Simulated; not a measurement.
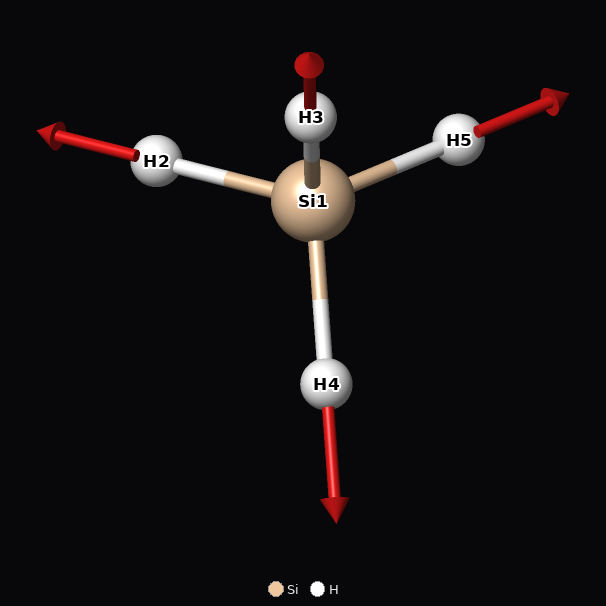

The arrows show one normal mode. Harmonic vibrations computed with RKS PBE0-D4/def2-TZVP at a stationary point of the same level.

Q: Describe the motion.

A: Mostly in-phase stretching of 4 Si–H bonds.

Q: Estimate its harmonic wavenumber.

A: 2235 cm⁻¹; it is mode 6 of 9 counted from the lowest.

A run of the PBE0-D4/def2-TZVP vibrational analysis behind this (5 atoms in its input) needed 2.5 s (wall time) on 4 threads of Arm Neoverse V2. The host was shared with other jobs. The program was a development build.
